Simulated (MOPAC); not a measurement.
**Frequency calculation, with input and output: AlHCl2**

- system: AlHCl2, SMILES [Cl][AlH][Cl]
- method: PM6-D3, closed shell, dispersion D3 (MOPAC 23.2.5)

The geometry was optimised with PM6-D3.

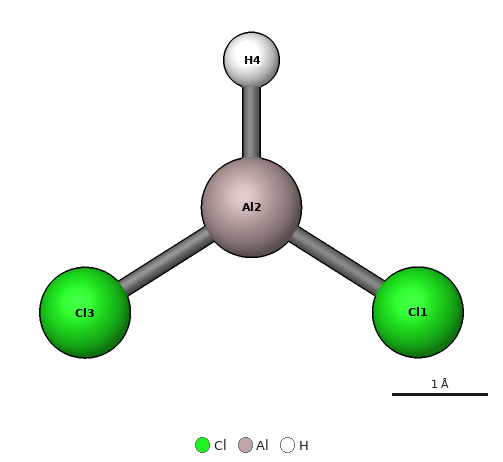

Figure 1. The input geometry (ball-and-stick view, seen on its broad side; atoms are numbered from 1 in the order of the input). Sticks mark near contacts. Bond lengths as drawn: Al–Cl 2.07 Å and Al–H 1.55 Å.

**The input (input.mop)**
```
FORCE THERMO(200,400,100) LET PM6-D3 THREADS=1 AUX(PRECISION=6)
PM6-D3 frequencies

Cl    -1.286972 +1     0.637297 +1     1.368541 +1
Al     0.134381 +1     0.092131 +1    -0.037673 +1
Cl    -0.224249 +1    -1.699061 +1    -1.016463 +1
H      1.381761 +1     0.965271 +1    -0.337206 +1
```

Hardware: 1 thread of Arm Neoverse N1, 98 GiB of memory available, shared host.

Launch command:
```bash
mopac input.mop
```

**Log**
```
MOPAC v23.2.5
PM6-D3 CALCULATION RESULTS

 *  PM6-D3     - CORRECT DISPERSION USING D3 METHOD
 *  LET        - OVERRIDE SOME SAFETY CHECKS
 *  FORCE      - FORCE CALCULATION SPECIFIED
 *  THREADS=1  - MULTI-THREADING NOT USED
 *  AUX        - OUTPUT AUXILIARY INFORMATION
 *  THERMO     - THERMODYNAMIC QUANTITIES TO BE CALCULATED
FORCE THERMO(200,400,100) LET PM6-D3 THREADS=1 AUX(PRECISION=6)
 PM6-D3 frequencies

   ATOM   CHEMICAL          X               Y               Z
  NUMBER   SYMBOL      (ANGSTROMS)     (ANGSTROMS)     (ANGSTROMS)

     1      Cl         -1.28697200  *   0.63729700  *   1.36854100  *
     2      Al          0.13438100  *   0.09213100  *  -0.03767300  *
     3      Cl         -0.22424900  *  -1.69906100  *  -1.01646300  *
     4       H          1.38176100  *   0.96527100  *  -0.33720600  *

          CARTESIAN COORDINATES

    NO.       ATOM           X           Y           Z

     1        Cl         -1.2870      0.6373      1.3685
     2        Al          0.1344      0.0921     -0.0377
     3        Cl         -0.2242     -1.6991     -1.0165
     4         H          1.3818      0.9653     -0.3372

           Empirical Formula: H Cl2 Al  =     4 atoms

      MOLECULAR POINT GROUP   :   C2v

      RHF CALCULATION, NO. OF DOUBLY OCCUPIED LEVELS = 9

          HEAT OF FORMATION =     -68.921773 KCALS/MOLE

          CARTESIAN COORDINATE DERIVATIVES

   NUMBER  ATOM         X            Y            Z

     1      Cl      0.018537     0.000964    -0.000282
     2      Al     -0.013662    -0.003297     0.000965
     3      Cl     -0.002063    -0.001790    -0.000282
     4       H     -0.002812     0.004123    -0.000402

 DIPOLE           X         Y         Z       TOTAL
 POINT-CHG.     1.551    -2.455     0.000     2.904
 HYBRID        -0.363     0.574     0.000     0.679
 SUM            1.189    -1.881     0.000     2.225

          GRADIENT NORM =   0.02399

          MOLECULAR WEIGHT =   98.90

          ROTATIONAL CONSTANTS IN CM(-1)

          A =    0.57170093   B =    0.07746576   C =    0.06822169

           PRINCIPAL MOMENTS OF INERTIA IN UNITS OF 10**(-40)*GRAM-CM**2

          A =       48.9640   B =      361.3564   C =      410.3204

          ORIENTATION OF MOLECULE IN FORCE CALCULATION

    NO.       ATOM         X         Y         Z

     1         Cl      -1.6568   -0.6577    0.0000
     2         Al       0.4157   -0.6577    0.0000
     3         Cl       1.3050    1.2142    0.0000
     4          H       1.2447   -1.9694   -0.0000

    FIRST DERIVATIVES WILL BE USED IN THE CALCULATION OF SECOND DERIVATIVES

          ESTIMATED TIME TO COMPLETE CALCULATION =        0.19 SECONDS

    FOR POINT-GROUP C2v  THERE ARE   4 UNIQUE SYMMETRY FUNCTIONS.

 STEP:   1 TIME =     0.02 SECS, INTEGRAL =      0.02 TIME LEFT: 172799.98
 STEP:   2 TIME =     0.01 SECS, INTEGRAL =      0.02 TIME LEFT: 172799.97
 STEP:   3 TIME =     0.01 SECS, INTEGRAL =      0.03 TIME LEFT: 172799.96
 STEP:   4 TIME =     0.01 SECS, INTEGRAL =      0.04 TIME LEFT: 172799.95
 STEP:   5 TIME =     0.01 SECS, INTEGRAL =      0.05 TIME LEFT: 172799.95
 STEP:   6 TIME =     0.02 SECS, INTEGRAL =      0.06 TIME LEFT: 172799.93
 STEP:   7                       INTEGRAL =      0.06 TIME LEFT: 172799.93
 STEP:   8                       INTEGRAL =      0.06 TIME LEFT: 172799.93
 STEP:   9                       INTEGRAL =      0.06 TIME LEFT: 172799.93
 STEP:  10 TIME =     0.01 SECS, INTEGRAL =      0.07 TIME LEFT: 172799.92
 STEP:  11 TIME =     0.01 SECS, INTEGRAL =      0.08 TIME LEFT: 172799.91
 STEP:  12 TIME =     0.01 SECS, INTEGRAL =      0.09 TIME LEFT: 172799.91

(To convert to Hartree/Bohr^2, multiply by (10^(-21) x N x a0^2)/(4.184 x 627.51) =  0.0642)

           FORCE MATRIX IN MILLIDYNES/ANGSTROM

                 Cl  1      Al  2      Cl  3       H  4
 ------------------------------------------------------
    Cl    1   4.224347
    Al    2   3.802330   8.264952
    Cl    3   0.383124   3.801707   4.224347
     H    4   0.235272   3.771361   0.235279   3.911260

          HEAT OF FORMATION =     -68.921773 KCALS/MOLE

          ZERO POINT ENERGY       7.463 KCAL/MOL

           NORMAL COORDINATE ANALYSIS (Total motion = 1 Angstrom)

   Root No.       1         2         3         4         5         6

                 1 A1      1 B1      2 A1      1 B2      2 B2      3 A1

                 156.9     491.6     612.9     632.8     717.4    2608.7

           1   -0.1426    0.0000    0.2091    0.0109   -0.1120   -0.0001
           2   -0.2075   -0.0000   -0.0042    0.0096    0.0059   -0.0002
           3   -0.0000    0.0176   -0.0000    0.0000    0.0000   -0.0000
           4   -0.1344   -0.0000   -0.1560   -0.0602    0.1857    0.0190
           5    0.2126    0.0000    0.2468   -0.0380    0.1174   -0.0301
           6    0.0000   -0.0794    0.0000    0.0000    0.0000    0.0000
           7    0.2486    0.0000   -0.0860    0.0133   -0.0427    0.0002
           8    0.0398   -0.0000   -0.1906    0.0057   -0.1037   -0.0000
           9   -0.0000    0.0176   -0.0000   -0.0000   -0.0000   -0.0000
          10   -0.1309    0.0000   -0.1548    0.7606    0.4700   -0.5150
          11    0.2071   -0.0000    0.2450    0.4807    0.2971    0.8148
          12   -0.0000    0.8853   -0.0000   -0.0000   -0.0000    0.0000

           MASS-WEIGHTED COORDINATE ANALYSIS (NORMAL COORDINATES)

   Root No.       1         2         3         4         5         6

                 1 A1      1 B1      2 A1      1 B2      2 B2      3 A1

                 156.9     491.6     612.9     632.8     717.4    2608.7

           1   -0.3393    0.0000    0.5315    0.0658   -0.4212   -0.0004
           2   -0.4937   -0.0000   -0.0106    0.0580    0.0223   -0.0013
           3   -0.0000    0.1060   -0.0000    0.0000    0.0000   -0.0000
           4   -0.2789   -0.0000   -0.3459   -0.3178    0.6094    0.1004
           5    0.4414    0.0000    0.5474   -0.2009    0.3852   -0.1588
           6    0.0000   -0.4163    0.0000    0.0000    0.0000    0.0000
           7    0.5915    0.0000   -0.2185    0.0806   -0.1607    0.0013
           8    0.0946   -0.0000   -0.4846    0.0345   -0.3900   -0.0002
           9   -0.0000    0.1060   -0.0000   -0.0000   -0.0000   -0.0000
          10   -0.0525    0.0000   -0.0664    0.7763    0.2981   -0.5247
          11    0.0831   -0.0000    0.1050    0.4906    0.1884    0.8303
          12   -0.0000    0.8968   -0.0000   -0.0000   -0.0000    0.0000

          DESCRIPTION OF VIBRATIONS

 VIBRATION          1    1A1         ATOM PAIR     ENERGY CONTRIBUTION    RADIAL
 FREQUENCY           156.90         Cl1 -- Al2         +39.8% (195.6%)      0.4%
 TRANSITION DIPOLE   1.3465         Al2 -- Cl3         +39.8% (195.6%)      0.4%
 TRAVEL (Ang.)       0.1964         Al2 -- H 4         +20.3% (139.7%)    100.0%
 REDUCED MASS       11.1369
 EFFECTIVE MASS     78.9948
 FORCE CONSTANT      0.1615

 VIBRATION          2    1B1         ATOM PAIR     ENERGY CONTRIBUTION    RADIAL
 FREQUENCY           491.56         Al2 -- H 4         +93.4% ( 97.8%)      0.0%
 TRANSITION DIPOLE   0.7404         Cl1 -- Al2          +3.3% ( 18.4%)      0.0%
 TRAVEL (Ang.)       0.3054         Al2 -- Cl3          +3.3% ( 18.4%)      0.0%
 REDUCED MASS        1.4710
 EFFECTIVE MASS      3.3860
 FORCE CONSTANT      0.2094

 VIBRATION          3    2A1         ATOM PAIR     ENERGY CONTRIBUTION    RADIAL
 FREQUENCY           612.92         Cl1 -- Al2         +44.7% ( 91.3%)     71.2%
 TRANSITION DIPOLE   3.2842         Al2 -- Cl3         +44.7% ( 91.3%)     71.2%
 TRAVEL (Ang.)       0.1028         Al2 -- H 4         +10.6% ( 44.4%)    100.0%
 REDUCED MASS       10.4079
 EFFECTIVE MASS     35.6546
 FORCE CONSTANT      2.3037

 VIBRATION          4    1B2         ATOM PAIR     ENERGY CONTRIBUTION    RADIAL
 FREQUENCY           632.81         Al2 -- H 4         +78.0% ( 98.6%)      0.0%
 TRANSITION DIPOLE   1.5424         Al2 -- Cl3         +11.0% ( 37.0%)     68.7%
 TRAVEL (Ang.)       0.2908         Cl1 -- Al2         +11.0% ( 37.0%)     68.7%
 REDUCED MASS        1.2599
 EFFECTIVE MASS      5.3064
 FORCE CONSTANT      0.2973

 VIBRATION          5    2B2         ATOM PAIR     ENERGY CONTRIBUTION    RADIAL
 FREQUENCY           717.45         Al2 -- Cl3         +37.0% ( 77.0%)     89.0%
 TRANSITION DIPOLE   2.9412         Cl1 -- Al2         +37.0% ( 77.0%)     89.0%
 TRAVEL (Ang.)       0.0992         Al2 -- H 4         +26.0% ( 64.6%)      0.0%
 REDUCED MASS        9.5493
 EFFECTIVE MASS     25.9582
 FORCE CONSTANT      2.8960

 VIBRATION          6    3A1         ATOM PAIR     ENERGY CONTRIBUTION    RADIAL
 FREQUENCY          2608.74         Al2 -- H 4         +99.6% (100.0%)    100.0%
 TRANSITION DIPOLE   0.2931         Cl1 -- Al2          +0.2% (  4.6%)     29.0%
 TRAVEL (Ang.)       0.1631         Al2 -- Cl3          +0.2% (  4.6%)     29.0%
 REDUCED MASS        0.9716
 EFFECTIVE MASS      1.3417
 FORCE CONSTANT      3.8959

      SYMMETRY NUMBER FOR POINT-GROUP C2v =  2

          SYSTEM IS A GROUND STATE

 PM6-D3 frequencies

          MOLECULE IS NOT LINEAR

          THERE ARE  6 GENUINE VIBRATIONS IN THIS SYSTEM
          THIS THERMODYNAMICS CALCULATION IS LIMITED TO
          MOLECULES WHICH HAVE NO INTERNAL ROTATIONS

                    CALCULATED THERMODYNAMIC PROPERTIES
                                          *
   TEMP. (K)   PARTITION FUNCTION   H.O.F.    ENTHALPY  HEAT CAPACITY ENTROPY
                                   KCAL/MOL   CAL/MOLE    CAL/K/MOL  CAL/K/MOL

 298.00  VIB.     0.2372D+01                   791.9558     5.9259     4.3741
         ROT.     0.4806D+05                   888.2803     2.9808    24.4033
         INT.     0.1140D+06                  1680.2361     8.9067    28.7773
         TRA.     0.9508D+27                  1480.4672     4.9680    39.6827
         TOT.                      -68.922    3160.7032    13.8747    68.4600

 200.00  VIB.     0.1567D+01                   309.3106     3.7889     2.4386
         ROT.     0.2642D+05                   596.1613     2.9808    23.2146
         INT.     0.4139D+05                   905.4719     6.7697    25.6531
         TRA.     0.5228D+27                   993.6021     4.9680    37.7015
         TOT.                      -70.183    1899.0740    11.7377    63.3547

 300.00  VIB.     0.2393D+01                   803.8425     5.9608     4.4138
         ROT.     0.4854D+05                   894.2419     2.9808    24.4232
         INT.     0.1162D+06                  1698.0844     8.9416    28.8370
         TRA.     0.9604D+27                  1490.4032     4.9680    39.7159
         TOT.                      -68.894    3188.4876    13.9096    68.5529

 400.00  VIB.     0.3789D+01                  1473.7179     7.3231     6.3315
         ROT.     0.7474D+05                  1192.3226     2.9808    25.2807
         INT.     0.2832D+06                  2666.0404    10.3039    31.6123
         TRA.     0.1479D+28                  1987.2043     4.9680    41.1451
         TOT.                      -67.429    4653.2447    15.2719    72.7574

   *: NOTE: HEATS OF FORMATION ARE RELATIVE TO THE
            ELEMENTS IN THEIR STANDARD STATE AT 298K
              (=  Standard Enthalpy of Formation).

            Hvib:  Zero-point energy is not included.
                   frequencies of less than zero cm-1 are not included.
            Hrot = (3/2)RT
            Htra = (3/2)RT + pV = (5/2)RT

            Heat capacity is Cp, not Cv

           FORCE CONSTANT IN CARTESIAN COORDINATES (Millidynes/A)

    ATOM   CHEMICAL       X               Y               Z
   NUMBER   SYMBOL  FORCE CONSTANT  FORCE CONSTANT  FORCE CONSTANT

      1      Cl        4.220266        0.160220        0.057076
      2      Al        5.516865        6.064109        0.664895
      3      Cl        0.887062        3.493424        0.057076
      4       H        1.284315        2.856560        0.115539

 *                    *
 * JOB ENDED NORMALLY *
 *                    *

 TOTAL JOB TIME:             0.10 SECONDS

 == MOPAC DONE ==
```

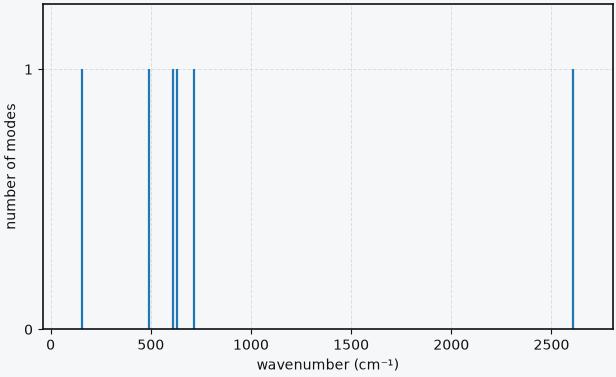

Figure 2. Harmonic vibrational wavenumbers from the force constants; neighbouring modes closer than 11 cm⁻¹ are counted in one stick. 6 modes from 157 to 2609 cm⁻¹, none imaginary.

**Results in brief**

```tsv
quantity	value
outcome	converged
heat of formation	−68.92 kcal/mol
basis functions	28
zero-point energy	0.011893 hartree
wavenumbers, lowest and highest	157 and 2609 cm⁻¹
peak memory	0.071 GiB
```

**Remarks**

MOPAC's energies along a path are heats of formation.
